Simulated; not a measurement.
# Al2Cl3: a trial structure relaxed, part 2 of 4

Where does Al2Cl3 go from the start given, corundum type (R-3c, No. 167)?

DFT PBE, scalar-relativistic, plane waves, PAW.

## (3) A loose first relaxation (candidate A)

input.yaml reads:

```yaml
crystal:
  lattice:
    - [3.2648249727, 1.8849475768, 5.942471731]
    - [-3.2648249727, 1.8849475768, 5.942471731]
    - [0.0, -3.7698951537, 5.942471731]
  atoms:
    - { symbol: Al, position: [0.85218, 0.85218, 0.85218] }
    - { symbol: Al, position: [0.64782, 0.64782, 0.64782] }
    - { symbol: Al, position: [0.14782, 0.14782, 0.14782] }
    - { symbol: Al, position: [0.35218, 0.35218, 0.35218] }
    - { symbol: Cl, position: [0.05625, 0.44375, 0.75] }
    - { symbol: Cl, position: [0.75, 0.05625, 0.44375] }
    - { symbol: Cl, position: [0.44375, 0.75, 0.05625] }
    - { symbol: Cl, position: [0.94375, 0.55625, 0.25] }
    - { symbol: Cl, position: [0.25, 0.94375, 0.55625] }
    - { symbol: Cl, position: [0.55625, 0.25, 0.94375] }
basis:
  ecutwfc: 420
kpoints:
  mp_grid: { grid: [3, 3, 3] }
hamiltonian:
  xc: pbe
scf:
  occupations: { method: gaussian, width: 0.1 }
  lower_state_search: "off"
output:
  forces: true
  stress: true
  eigenvalues: true
relax:
  adjacent_minimum: "off"
  f_tol: 0.04
  max_steps: 70
  cell: { stress_tol: 0.4 }
```

Run with:

```sh
$ dft run input.yaml --threads 1 --pin off --max-ram 2560MiB --backend cpu --events-out ev --progress --plain --runs-dir out
```

The program printed:

```text
Warning: RAYON_NUM_THREADS=1 ignored (pool sized by the plan → 1); use --threads N
Engine: dft, x86_64-unknown-linux-gnu
Pseudopotentials: kind: paw
Pseudopotential: Al, paw, valence charge 3, recommended cutoff 420 eV (normal), Al.paw
Pseudopotential: Cl, paw, valence charge 7, recommended cutoff 420 eV (normal), Cl.paw
Functional definition: PBE
  parameter kappa = 0.804
  parameter beta = 0.06672455060314922
  exchange = pbe_x(kappa = kappa, mu = beta*pi^2/3)
  correlation = pbe_c(beta = beta)
Crystal: 10 atoms, lattice volume = 219.421 Å³
Basis set: ecut = 420 eV, 4261 PW (Γ), exchange–correlation on 96×96×96 points (8 copies of the dense FFT grid, shifted against one another)
Bands: 37, of which v1, the nominal top of the filled ones, is band 27 counted from 1 (26 counted from 0)
Symmetry: 12 space group operations
Space group: R-3c (ITA 167), of the structure as read, at distance tolerance 6.0e-5 Å
k-points: 6 of 27
Non-local potential: Al, projectors of the file, l = 0: 2, l = 1: 2, l = 2: 1
Non-local potential: Cl, projectors of the file, l = 0: 2, l = 1: 2, l = 2: 2
PAW form: soft (Blöchl's): semilocal exchange-correlation on the pseudo side does not see the compensation charge
PAW one-centre angular grid: Al, 110 points (default); XC on 64 Gauss nodes
PAW one-centre angular grid: Cl, 110 points (default); XC on 64 Gauss nodes
Initial density: superposition of atomic densities (neutral atoms: chi_scale 0, normalization atom), corrected by the library's trained network
Initial wavefunctions: pseudopotential atomic-orbital guess
Functional: x = pbe(κ = 0.804, μ = 0.2195149727645171), c = pbe(β = 0.06672455060314922)
SCF iter   1: F=—  HF=-8631.656753 eV  |F-HF|=—  |Δ(HF+E_count)|=         —  Δρ=3.72e-3  dr2=5.29e-2  ethr=1.77e-3  ⟨swp⟩=7.5  Hψ=1091  notcnv=0
preconditioner: auto → LDOS  [metal: Δε(μ)=0.096 eV  Ē_g=10.863 eV  σ=0.100 eV  W_gap=0.48  n_scr=34 (ndim 8)  ℏωp=18.4 eV  f_vac=0.012  D(μ)=4.40/eV (n_scr^D=20)  β→1.0]
SCF iter   2: F=—  HF=-8631.644253 eV  |F-HF|=—  |Δ(HF+E_count)|=   1.25e-2  Δρ=2.03e-3  dr2=1.57e-2  ethr=9.79e-5  ⟨swp⟩=2.0  Hψ=403  notcnv=0  defer=4
SCF iter   3: F=—  HF=-8631.641908 eV  |F-HF|=—  |Δ(HF+E_count)|=   2.35e-3  Δρ=1.36e-3  dr2=7.40e-3  ethr=2.90e-5  ⟨swp⟩=2.0  Hψ=339  notcnv=0  defer=4
SCF iter   4: F=—  HF=-8631.639694 eV  |F-HF|=—  |Δ(HF+E_count)|=   2.21e-3  Δρ=2.26e-4  dr2=2.00e-4  ethr=1.37e-5  ⟨swp⟩=2.0  Hψ=331  notcnv=0  defer=4
SCF iter   5: F=—  HF=-8631.639647 eV  |F-HF|=—  |Δ(HF+E_count)|=   4.62e-5  Δρ=3.82e-5  dr2=2.93e-6  ethr=3.70e-7  ⟨swp⟩=2.0  Hψ=346  notcnv=0  defer=4
SCF iter   6: F=—  HF=-8631.639551 eV  |F-HF|=—  |Δ(HF+E_count)|=   9.62e-5  Δρ=9.20e-6  dr2=1.60e-7  ethr=5.42e-9  ⟨swp⟩=2.0  Hψ=377  notcnv=0  defer=5
SCF iter   7: F=-8631.639551 eV  HF=-8631.639551 eV  |F-HF|=1.01e-8  |Δ(HF+E_count)|=   9.13e-9  Δρ=1.58e-6  dr2=3.83e-9  ethr=1.85e-10  ⟨swp⟩=11.2  Hψ=1021  notcnv=0
SCF 1 converged in 7 iterations: F = -8631.639551 eV  dr2 = 3.83e-9
relax step   1: F+E_penalty+E_count = -8631.63955126 eV  Δ(F+E_penalty+E_count) = +0.000e0 eV  max|allowed force component| = 3.178e-1 eV/Å  Δτ_max = 0.0000 Å  P = +7.402 GPa  Ω = 219.421 Å³  (7 SCF iters, dr2 threshold 1.00e-7 eV, accepted)
Crystal: 10 atoms, lattice volume = 243.439 Å³
Basis set: ecut = 420 eV, 4761 PW (Γ), exchange–correlation on 96×96×96 points (8 copies of the dense FFT grid, shifted against one another)
Initial density: handed on by an earlier stage of this run
Initial wavefunctions: those handed on with the density
iter 1 solved again at ethr=9.76e-5 eV; its pass at ethr=3.10e-3 eV (dr2=5.27e-2 eV) is discarded
SCF iter   1: F=—  HF=-8632.538794 eV  |F-HF|=—  |Δ(HF+E_count)|=         —  Δρ=3.75e-3  dr2=5.46e-2  ethr=9.76e-5  ⟨swp⟩=2.2  Hψ=1297  notcnv=0
preconditioner: auto → LDOS  [metal: Δε(μ)=0.034 eV  Ē_g=10.381 eV  σ=0.100 eV  W_gap=0.19  n_scr=34 (ndim 8)  ℏωp=17.5 eV  f_vac=0.027  D(μ)=5.61/eV (n_scr^D=34)  β→1.0]
SCF iter   2: F=—  HF=-8632.527402 eV  |F-HF|=—  |Δ(HF+E_count)|=   1.14e-2  Δρ=1.91e-3  dr2=1.71e-2  ethr=9.76e-5  ⟨swp⟩=2.2  Hψ=367  notcnv=0
SCF iter   3: F=—  HF=-8632.525230 eV  |F-HF|=—  |Δ(HF+E_count)|=   2.17e-3  Δρ=1.36e-3  dr2=7.95e-3  ethr=3.16e-5  ⟨swp⟩=2.0  Hψ=347  notcnv=0
SCF iter   4: F=—  HF=-8632.522905 eV  |F-HF|=—  |Δ(HF+E_count)|=   2.32e-3  Δρ=4.28e-4  dr2=7.85e-4  ethr=1.47e-5  ⟨swp⟩=2.0  Hψ=347  notcnv=0
SCF iter   5: F=—  HF=-8632.522588 eV  |F-HF|=—  |Δ(HF+E_count)|=   3.17e-4  Δρ=8.04e-5  dr2=2.03e-5  ethr=1.45e-6  ⟨swp⟩=2.0  Hψ=342  notcnv=0
SCF iter   6: F=-8632.522588 eV  HF=-8632.522588 eV  |F-HF|=1.12e-7  |Δ(HF+E_count)|=   3.37e-8  Δρ=1.48e-5  dr2=4.00e-7  ethr=1.85e-9  ⟨swp⟩=6.0  Hψ=1165  notcnv=0
SCF 2 converged in 6 iterations: F = -8632.522588 eV  dr2 = 4.00e-7
relax step   2: F+E_penalty+E_count = -8632.52258847 eV  Δ(F+E_penalty+E_count) = -8.830e-1 eV  max|allowed force component| = 1.950e-1 eV/Å  Δτ_max = 0.0814 Å  P = +2.162 GPa  Ω = 243.439 Å³  energy of the carried Pulay correction = -1.442e-3 eV  (6 SCF iters, dr2 threshold 1.00e-6 eV, accepted)
Crystal: 10 atoms, lattice volume = 255.024 Å³
Basis set: ecut = 420 eV, 4983 PW (Γ), exchange–correlation on 96×96×96 points (8 copies of the dense FFT grid, shifted against one another)
iter 1 solved again at ethr=3.33e-5 eV; its pass at ethr=3.10e-3 eV (dr2=1.80e-2 eV) is discarded
SCF iter   1: F=—  HF=-8632.745165 eV  |F-HF|=—  |Δ(HF+E_count)|=         —  Δρ=2.50e-3  dr2=1.97e-2  ethr=3.33e-5  ⟨swp⟩=2.8  Hψ=1335  notcnv=0
preconditioner: auto → LDOS  [metal: Δε(μ)=0.041 eV  Ē_g=10.114 eV  σ=0.100 eV  W_gap=0.22  n_scr=46 (ndim 8)  ℏωp=17.1 eV  f_vac=0.027  D(μ)=5.39/eV (n_scr^D=34)  β→1.0]
SCF iter   2: F=—  HF=-8632.741761 eV  |F-HF|=—  |Δ(HF+E_count)|=   3.40e-3  Δρ=1.10e-3  dr2=6.02e-3  ethr=3.33e-5  ⟨swp⟩=2.2  Hψ=347  notcnv=0
SCF iter   3: F=—  HF=-8632.740813 eV  |F-HF|=—  |Δ(HF+E_count)|=   9.48e-4  Δρ=7.27e-4  dr2=2.26e-3  ethr=1.11e-5  ⟨swp⟩=2.0  Hψ=347  notcnv=0
SCF iter   4: F=—  HF=-8632.740156 eV  |F-HF|=—  |Δ(HF+E_count)|=   6.57e-4  Δρ=2.46e-4  dr2=2.76e-4  ethr=4.19e-6  ⟨swp⟩=2.0  Hψ=347  notcnv=0
SCF iter   5: F=—  HF=-8632.739957 eV  |F-HF|=—  |Δ(HF+E_count)|=   1.99e-4  Δρ=4.94e-5  dr2=8.56e-6  ethr=5.12e-7  ⟨swp⟩=2.0  Hψ=325  notcnv=0
SCF iter   6: F=-8632.739957 eV  HF=-8632.739957 eV  |F-HF|=1.15e-8  |Δ(HF+E_count)|=   2.96e-7  Δρ=8.98e-6  dr2=1.63e-7  ethr=1.85e-9  ⟨swp⟩=5.7  Hψ=1144  notcnv=0
SCF 3 converged in 6 iterations: F = -8632.739957 eV  dr2 = 1.63e-7
relax step   3: F+E_penalty+E_count = -8632.73995745 eV  Δ(F+E_penalty+E_count) = -2.174e-1 eV  max|allowed force component| = 1.324e-1 eV/Å  Δτ_max = 0.0682 Å  P = +0.097 GPa  Ω = 255.024 Å³  energy of the carried Pulay correction = -2.085e-3 eV  (6 SCF iters, dr2 threshold 1.00e-6 eV, accepted)
[... from here on, the SCF cycles and remarks between the steps are left out ...]
relax step   4: F+E_penalty+E_count = -8632.80802313 eV  Δ(F+E_penalty+E_count) = -6.807e-2 eV  max|allowed force component| = 2.110e-1 eV/Å  Δτ_max = 0.0321 Å  P = -0.581 GPa  Ω = 258.518 Å³  energy of the carried Pulay correction = -2.273e-3 eV  (6 SCF iters, dr2 threshold 1.00e-6 eV, accepted)
relax step   5: F+E_penalty+E_count = -8632.88708409 eV  Δ(F+E_penalty+E_count) = -7.906e-2 eV  max|allowed force component| = 2.426e-1 eV/Å  Δτ_max = 0.0438 Å  P = -0.250 GPa  Ω = 254.931 Å³  energy of the carried Pulay correction = -2.080e-3 eV  (6 SCF iters, dr2 threshold 1.00e-6 eV, accepted)
relax step   6: F+E_penalty+E_count = -8633.00730604 eV  Δ(F+E_penalty+E_count) = -1.202e-1 eV  max|allowed force component| = 4.199e-2 eV/Å  Δτ_max = 0.1410 Å  P = +1.980 GPa  Ω = 248.070 Å³  energy of the carried Pulay correction = -1.702e-3 eV  (6 SCF iters, dr2 threshold 1.00e-6 eV, accepted)
relax step   7: F+E_penalty+E_count = -8633.07834331 eV  Δ(F+E_penalty+E_count) = -7.104e-2 eV  max|allowed force component| = 1.067e-1 eV/Å  Δτ_max = 0.0298 Å  P = +0.768 GPa  Ω = 256.394 Å³  energy of the carried Pulay correction = -2.159e-3 eV  (5 SCF iters, dr2 threshold 1.00e-6 eV, accepted)
relax step   8: F+E_penalty+E_count = -8633.15107650 eV  Δ(F+E_penalty+E_count) = -7.273e-2 eV  max|allowed force component| = 6.909e-2 eV/Å  Δτ_max = 0.0734 Å  P = +0.298 GPa  Ω = 269.295 Å³  energy of the carried Pulay correction = -2.836e-3 eV  (6 SCF iters, dr2 threshold 1.00e-6 eV, accepted)
relax step   9: F+E_penalty+E_count = -8633.20220865 eV  Δ(F+E_penalty+E_count) = -5.113e-2 eV  max|allowed force component| = 4.322e-2 eV/Å  Δτ_max = 0.0796 Å  P = +0.307 GPa  Ω = 283.145 Å³  energy of the carried Pulay correction = -3.525e-3 eV  (6 SCF iters, dr2 threshold 6.10e-7 eV, accepted)
relax step  10: F+E_penalty+E_count = -8633.20795080 eV  Δ(F+E_penalty+E_count) = -5.742e-3 eV  max|allowed force component| = 4.459e-3 eV/Å  Δτ_max = 0.0375 Å  P = +0.001 GPa  Ω = 290.453 Å³  energy of the carried Pulay correction = -3.873e-3 eV  (6 SCF iters, dr2 threshold 1.17e-7 eV, accepted)
relax step  11: F+E_penalty+E_count = -8633.29406661 eV  Δ(F+E_penalty+E_count) = -8.612e-2 eV  max|allowed force component| = 1.179e-2 eV/Å  Δτ_max = 0.0000 Å  P = +0.246 GPa  Ω = 290.453 Å³  stress off target by 5.63e-1 GPa  SCF on the basis re-selected at this cell (its energy is not comparable with the rows above)  (7 SCF iters)
relax step  12: F+E_penalty+E_count = -8633.31181445 eV  Δ(F+E_penalty+E_count) = -1.775e-2 eV  max|allowed force component| = 1.061e-1 eV/Å  Δτ_max = 0.0478 Å  P = +0.409 GPa  Ω = 299.716 Å³  energy of the carried Pulay correction = -5.919e-4 eV  (5 SCF iters, dr2 threshold 7.93e-7 eV, accepted)
relax step  13: F+E_penalty+E_count = -8633.33718800 eV  Δ(F+E_penalty+E_count) = -2.537e-2 eV  max|allowed force component| = 7.598e-2 eV/Å  Δτ_max = 0.0162 Å  P = -0.001 GPa  Ω = 303.127 Å³  energy of the carried Pulay correction = -8.849e-4 eV  (5 SCF iters, dr2 threshold 1.00e-6 eV, accepted)
relax step  14: F+E_penalty+E_count = -8633.35806874 eV  Δ(F+E_penalty+E_count) = -2.088e-2 eV  max|allowed force component| = 1.186e-2 eV/Å  Δτ_max = 0.0459 Å  P = +0.029 GPa  Ω = 309.569 Å³  energy of the carried Pulay correction = -1.479e-3 eV  (6 SCF iters, dr2 threshold 3.61e-7 eV, accepted)
relax step  15: F+E_penalty+E_count = -8633.36650196 eV  Δ(F+E_penalty+E_count) = -8.433e-3 eV  max|allowed force component| = 1.900e-2 eV/Å  Δτ_max = 0.0422 Å  P = +0.052 GPa  Ω = 311.698 Å³  energy of the carried Pulay correction = -1.727e-3 eV  (8 SCF iters, accepted)
relax step  16: F+E_penalty+E_count = -8633.36701251 eV  Δ(F+E_penalty+E_count) = -5.105e-4 eV  max|allowed force component| = 5.571e-3 eV/Å  Δτ_max = 0.0159 Å  P = -0.011 GPa  Ω = 312.013 Å³  energy of the carried Pulay correction = -1.771e-3 eV  (6 SCF iters, accepted)
Basis set: ecut = 420 eV, 6107 PW (Γ), exchange–correlation on 128×128×128 points (8 copies of the dense FFT grid, shifted against one another)
iter 1 solved again at ethr=2.07e-7 eV; its pass at ethr=3.10e-3 eV (dr2=1.12e-4 eV) is discarded
SCF iter   1: F=—  HF=-8633.377424 eV  |F-HF|=—  |Δ(HF+E_count)|=         —  Δρ=1.86e-4  dr2=1.33e-5  ethr=2.07e-7  ⟨swp⟩=3.7  Hψ=1683  notcnv=0
preconditioner: auto → LDOS  [insulator: Δε(μ)=0.200 eV  Ē_g=7.483 eV  σ=0.100 eV  W_gap=0.70  n_scr=40 (ndim 8)  ℏωp=13.6 eV  f_vac=0.056  D(μ)=4.44/eV (n_scr^D=22)  ε∞_Penn≈4.3  β→1.0]
SCF iter   2: F=—  HF=-8633.378105 eV  |F-HF|=—  |Δ(HF+E_count)|=   6.82e-4  Δρ=1.19e-5  dr2=4.03e-7  ethr=2.46e-8  ⟨swp⟩=2.0  Hψ=385  notcnv=0
SCF iter   3: F=—  HF=-8633.378001 eV  |F-HF|=—  |Δ(HF+E_count)|=   1.04e-4  Δρ=3.87e-6  dr2=6.37e-8  ethr=7.46e-10  ⟨swp⟩=2.2  Hψ=371  notcnv=0
SCF iter   4: F=—  HF=-8633.378001 eV  |F-HF|=—  |Δ(HF+E_count)|=   1.25e-8  Δρ=2.05e-6  dr2=2.42e-8  ethr=1.18e-10  ⟨swp⟩=2.0  Hψ=350  notcnv=0
SCF iter   5: F=-8633.378001 eV  HF=-8633.378001 eV  |F-HF|=1.75e-9  |Δ(HF+E_count)|=   6.57e-9  Δρ=9.85e-7  dr2=4.26e-9  ethr=1.19e-11  ⟨swp⟩=5.0  Hψ=946  notcnv=0
SCF 17 converged in 5 iterations: F = -8633.378001 eV  dr2 = 4.26e-9
relax step  17: F+E_penalty+E_count = -8633.37800122 eV  Δ(F+E_penalty+E_count) = -1.099e-2 eV  max|allowed force component| = 7.141e-3 eV/Å  Δτ_max = 0.0000 Å  P = +0.019 GPa  Ω = 312.013 Å³  stress off target by 9.12e-2 GPa  SCF on the basis re-selected at this cell (its energy is not comparable with the rows above)  (5 SCF iters)
basis re-selected at this cell: Δ(F+E_penalty+E_count) = -1.099e-2 eV, ΔP = +0.030 GPa vs the last step (what re-selecting the basis moved, of the pressure what is left beyond the Pulay correction that the steps carried, after the strain that the cell walked since its last selection, with what the two solves' SCF thresholds leave and, on support functions, any second-order correction that the steps lacked; it is no measure of the basis error at this ecutwfc). The dense FFT grid was sized anew with the basis: this SCF ran on 64×64×64 points, the steps before it on 60×60×60, so part of this shift can come from that change (see relax.cell in the input reference). This SCF's stress stands 9.12e-2 GPa from its target on what of the cell is left free (relax.cell.stress_tol is 4.00e-1 GPa) and its largest allowed force component is 7.14e-3 eV/Å (relax.f_tol is 4.00e-2 eV/Å): within both
SCF converged after 5 iterations
Free energy (F): -8633.378001 eV
Harris-Foulkes:  -8633.378001 eV  (|F-HF|=1.75e-9)
Internal energy: -8633.355819 eV  (E = F + TS)
E sigma→0 (E₀):  -8633.366910 eV
Entropy (-TS):   -0.022183 eV (-2.218 meV/atom)
Fermi energy:    2.183160 eV
--- Per-component energies (eV) ---
  E_band       = -246.898059
  E_kinetic    = 1041.656043
  E_local      = -2057.862727  (includes V_loc(G=0)·N_el)
  E_nonlocal   = 215.519764
  E_hartree    = 691.378202
  E_xc         = -792.247517
  E_vxc        = -834.945419  (∫ρ·V_xc dr)
  E_paw        = -5823.135683  (= ΣΔE_a)
  E_vpaw       = 5.975122  (= ΣTr[D̂ρ^β])
  E_aug_tail   = 0.000536  (compensation charges beyond the density's cutoff)
  E_ewald      = -1908.664436
  E_smearing   = -0.022183  (= −TS)
  E_closure    = -0.000000  (closes the sum)
  Σ components = -8633.378001   (vs F -8633.378001, Δ=0.00e0)
--- Forces (eV/Å), atoms counted from 1 ---
  atom   1  Al    -0.00000000    -0.00000000     0.00714091
  atom   2  Al    -0.00000000     0.00000000    -0.00714091
  atom   3  Al     0.00000000     0.00000000    -0.00714091
  atom   4  Al     0.00000000    -0.00000000     0.00714091
  atom   5  Cl     0.00645140    -0.00000000     0.00000000
  atom   6  Cl    -0.00322570     0.00558708     0.00000000
  atom   7  Cl    -0.00322570    -0.00558708    -0.00000000
  atom   8  Cl    -0.00645140     0.00000000    -0.00000000
  atom   9  Cl     0.00322570    -0.00558708    -0.00000000
  atom  10  Cl     0.00322570     0.00558708     0.00000000
  max |Σ_I F_I| component: 2.89e-18 eV/Å
--- Stress (GPa, compression-positive) ---
       -0.017469       0.000000       0.000000
        0.000000      -0.017469      -0.000000
       -0.000000      -0.000000       0.091170
  P = ⅓ Tr σ = 0.0187 GPa (0.187 kbar)
--- Band table (eV; the first three rows and the last of 6) ---
  k-point 0: bands = ["-14.2529", "-14.2073", "-13.6669", "-13.6669", "-13.6666", "-13.6666", "-5.4078", "-5.1429", "-3.4340", "-3.4340", "-3.2531", "-3.2531", "-2.5993", "-2.5243", "-2.2633", "-1.9752", "-1.9752", "-1.9265", "-1.7988", "-1.7988", "-0.9376", "-0.9376", "-0.9047", "-0.9047", "-0.1179", "1.8878", "2.7537", "2.7851", "4.3064", "4.3064", "5.2799", "5.8332", "6.0744", "6.0744", "6.6710", "6.6710", "6.9787"]
  k-point 1: bands = ["-14.1202", "-14.0877", "-13.7968", "-13.7873", "-13.6915", "-13.6914", "-5.0873", "-4.9431", "-3.9736", "-3.8575", "-3.1807", "-3.1360", "-2.3782", "-2.3382", "-2.0614", "-2.0007", "-1.9307", "-1.8488", "-1.7501", "-1.5599", "-1.3135", "-1.2993", "-1.0955", "-1.0453", "0.7601", "1.6756", "2.1443", "2.3441", "4.9670", "5.2546", "5.2929", "5.3629", "5.8152", "5.8859", "6.3578", "6.7518", "7.3256"]
  k-point 2: bands = ["-14.1173", "-14.0905", "-13.7952", "-13.7888", "-13.6960", "-13.6872", "-5.0802", "-4.9438", "-4.0119", "-3.8142", "-3.1776", "-3.1447", "-2.3535", "-2.3524", "-2.1122", "-1.9421", "-1.9299", "-1.8663", "-1.7729", "-1.5577", "-1.3582", "-1.2644", "-1.0789", "-1.0762", "0.8318", "1.6706", "2.0396", "2.5182", "4.5987", "5.1111", "5.2268", "5.6113", "5.9252", "6.1022", "6.4778", "6.6756", "7.3205"]
  k-point 5: bands = ["-14.1068", "-14.1011", "-13.8001", "-13.7841", "-13.6960", "-13.6871", "-5.0149", "-5.0066", "-3.9599", "-3.8785", "-3.1998", "-3.1219", "-2.3450", "-2.2451", "-2.1889", "-2.0319", "-1.8882", "-1.8849", "-1.6851", "-1.6576", "-1.3610", "-1.2552", "-1.0995", "-1.0496", "1.2153", "1.3034", "2.1236", "2.4092", "4.4965", "5.0212", "5.3918", "5.6432", "6.0951", "6.2241", "6.5192", "6.8306", "7.1128"]
--- Relaxed structure (15 steps of the walk, 15 accepted, 2 SCFs on fresh bases) ---
  F+E_penalty+E_count = -8633.37800122 eV   max|allowed force component| = 7.141e-3 eV/Å   (the final SCF, on the basis selected at the relaxed cell)
  cell:  # Å, volume = 312.0128 Å³
    - [3.1964137056785216, 1.8454503133901787, 8.815679068616522]
    - [-3.1964137056785216, 1.8454503133901787, 8.815679068616522]
    - [-2.1719135865556085e-32, -3.690900626854532, 8.815679068600993]
  atoms:
    - { symbol: Al, position: [0.8700620497242296, 0.8700620497242296, 0.8700620497242294] }
    - { symbol: Al, position: [0.6299379502757704, 0.6299379502757704, 0.6299379502757703] }
    - { symbol: Al, position: [0.12993795027577007, 0.12993795027577007, 0.12993795027577004] }
    - { symbol: Al, position: [0.37006204972422996, 0.3700620497242299, 0.37006204972422985] }
    - { symbol: Cl, position: [0.10933766838291137, 0.3906623316170887, 0.75] }
    - { symbol: Cl, position: [0.75, 0.10933766838291137, 0.39066233161708874] }
    - { symbol: Cl, position: [0.39066233161708863, 0.7499999999999999, 0.10933766838291109] }
    - { symbol: Cl, position: [0.8906623316170886, 0.6093376683829113, 0.24999999999999983] }
    - { symbol: Cl, position: [0.25, 0.8906623316170886, 0.6093376683829113] }
    - { symbol: Cl, position: [0.6093376683829113, 0.25, 0.8906623316170885] }
```

Run time: 40 s. Hardware: 1 thread of Intel Xeon 6975P-C (Granite Rapids), shared host; peak memory 0.64 GiB.

Step by step:

| step | energy from step 1 (eV/cell) | largest force component (eV/Å) | pressure (GPa) | volume (Å³) |
| --- | --- | --- | --- | --- |
| 1 | 0.0000 | 0.3178 | 7.40 | 219.42 |
| 2 | -0.8830 | 0.1950 | 2.16 | 243.44 |
| 3 | -1.1004 | 0.1324 | 0.10 | 255.02 |
| 4 | -1.1685 | 0.2110 | -0.58 | 258.52 |
| 5 | -1.2475 | 0.2426 | -0.25 | 254.93 |
| 6 | -1.3678 | 0.0420 | 1.98 | 248.07 |
| 7 | -1.4388 | 0.1067 | 0.77 | 256.39 |
| 8 | -1.5115 | 0.0691 | 0.30 | 269.30 |
| 9 | -1.5627 | 0.0432 | 0.31 | 283.14 |
| 10 | -1.5684 | 0.0045 | 0.00 | 290.45 |
| 11 | -1.6545 | 0.0118 | 0.25 | 290.45 |
| 12 | -1.6723 | 0.1061 | 0.41 | 299.72 |
| 13 | -1.6976 | 0.0760 | 0.00 | 303.13 |
| 14 | -1.7185 | 0.0119 | 0.03 | 309.57 |
| 15 | -1.7270 | 0.0190 | 0.05 | 311.70 |
| 16 | -1.7275 | 0.0056 | -0.01 | 312.01 |
| 17 | -1.7384 | 0.0071 | 0.02 | 312.01 |

Step 1 is the start. Steps 11, 17 each repeat the geometry before them on a plane-wave basis chosen anew, so the energy can jump there without any move.

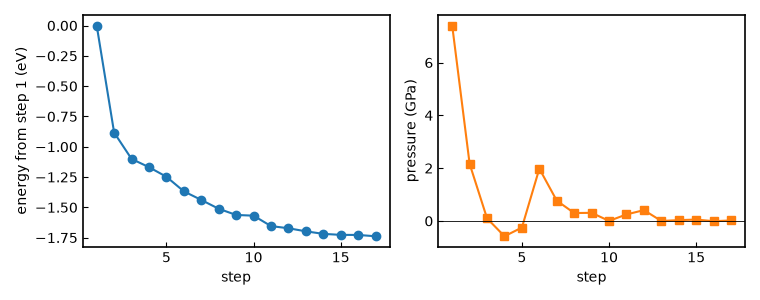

Energy and pressure along the relaxation.

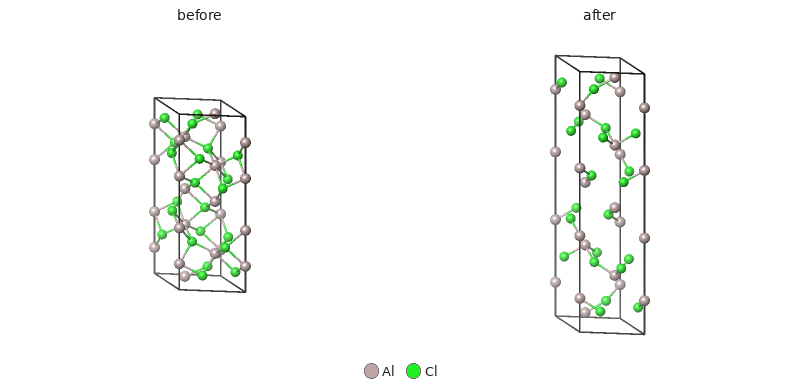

Before and after, at one scale.

Lengths and angles in the start's conventional setting:

|  | before | after | change |
| --- | --- | --- | --- |
| a (Å) | 6.530 | 6.393 | -2.1 % |
| b (Å) | 6.530 | 6.393 | -2.1 % |
| c (Å) | 17.827 | 26.447 | +48.4 % |
| volume (Å³/atom) | 21.94 | 31.20 | +42.2 % |
| shortest distance (Å) | 2.545 | 2.394 | -5.9 % |
| space group (0.01 Å) | R-3c | R-3c | same |

The end holds layers, chains or molecules that no bond joins, and this functional has no dispersion term, so the space between them comes out too large.

Forces and stress were held to the start's 12 operations: a distortion of lower symmetry was not tested.

(Continued in part 3 of 4.)
